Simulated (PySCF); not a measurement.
**C$_{5}$H$_{7}$ClN$_{2}$Si: density, localisation and related maps**

```yaml
atoms:
  - { symbol: N, position_ang: [-1.1992, 0.5828, -2.4242] }
  - { symbol: C, position_ang: [-1.4525, -0.0876, -1.5333] }
  - { symbol: C, position_ang: [-1.7350, -0.9224, -0.3956] }
  - { symbol: C, position_ang: [-0.8744, -0.5303, 0.8164] }
  - { symbol: Si, position_ang: [1.0121, -0.6295, 0.5092] }
  - { symbol: Cl, position_ang: [1.4214, -2.2130, -0.6813] }
  - { symbol: C, position_ang: [1.6089, 0.9548, -0.3951] }
  - { symbol: C, position_ang: [1.2853, 2.1190, 0.3700] }
  - { symbol: N, position_ang: [1.0083, 3.0282, 1.0063] }
  - { symbol: H, position_ang: [-1.5382, -1.9601, -0.6806] }
  - { symbol: H, position_ang: [-2.7983, -0.8262, -0.1556] }
  - { symbol: H, position_ang: [-1.1347, 0.4839, 1.1243] }
  - { symbol: H, position_ang: [-1.1476, -1.1865, 1.6442] }
  - { symbol: H, position_ang: [1.7150, -0.7771, 1.7823] }
  - { symbol: H, position_ang: [2.6895, 0.9279, -0.5469] }
  - { symbol: H, position_ang: [1.1317, 1.0451, -1.3742] }
```

Geometry: GFN2-xTB.

The calculation used PBE0/pcSseg-1, SCF density, gas phase, non-relativistic in PySCF.

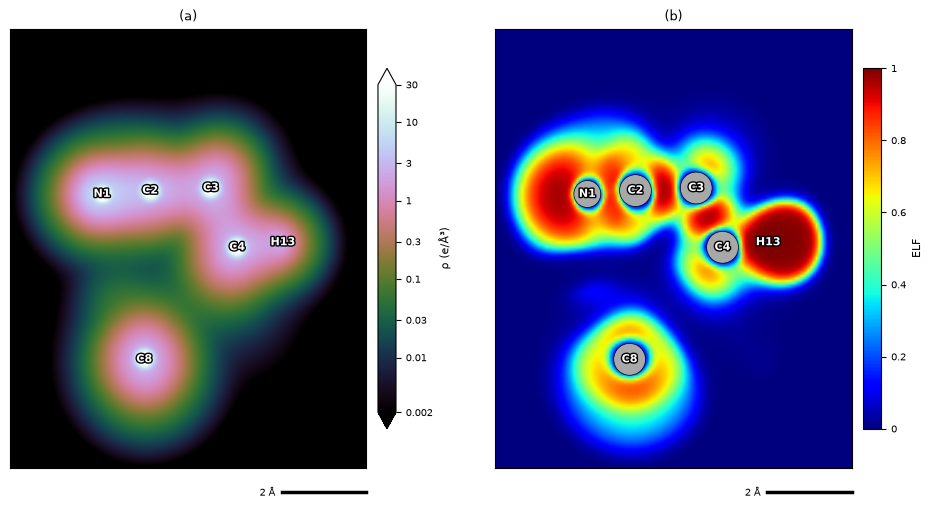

Figure 1. (a) electron density; (b) ELF on the plane of atoms C2, C3 and C4. Grey discs cover the atomic cores in the ELF map.

Q: Describe what can be read from this map.

A: The plane passes through N, C and H nuclei. C–N (1.14 Å): the density is about 3.6 e/Å³ at the midpoint; the ELF peaks at about 0.85 between the atoms (a short, multiple covalent bond). C–C (1.44 Å): ρ at the midpoint is about 1.9 e/Å³; the ELF peaks at about 0.95 between the atoms (localised, covalent bonding). C–H (1.09 Å): ρ at the midpoint is about 2 e/Å³; the ELF climbs to about 1 towards the hydrogen, as it does in any bond to H: a covalent bond by its length. C–C (1.54 Å): ρ at the midpoint is about 1.6 e/Å³; the ELF peaks at about 0.95 between the atoms; localised, covalent bonding. The ELF also peaks beside N1, away from the bonds: lone-pair regions.

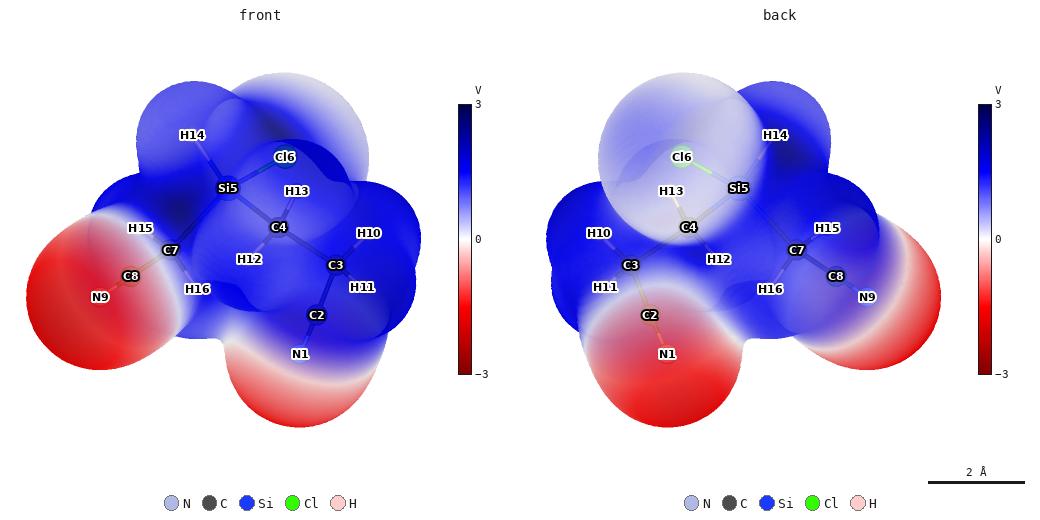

Figure 2. The molecular electrostatic potential painted on the density surface at 0.004 e/bohr³, seen from the front and from behind; red is negative and blue positive.

Q: Describe the electrostatic potential map.

A: The most negative region (about −2.0 V, or −46 kcal/mol for a unit charge) lies over N9, the most positive (about +2.5 V, or +58 kcal/mol for a unit charge) over Si5. N9 is a likely acceptor of a hydrogen bond.

Q: What dipole moment does the calculation give?

A: Its dipole moment is 4.66 D.

Cost: the PBE0/pcSseg-1 NMR shielding run behind this (16 atoms in its input) took 82 s of wall time on one thread of Arm Neoverse N1, with a peak memory of 0.91 GiB. The host was shared, so the time is rough.
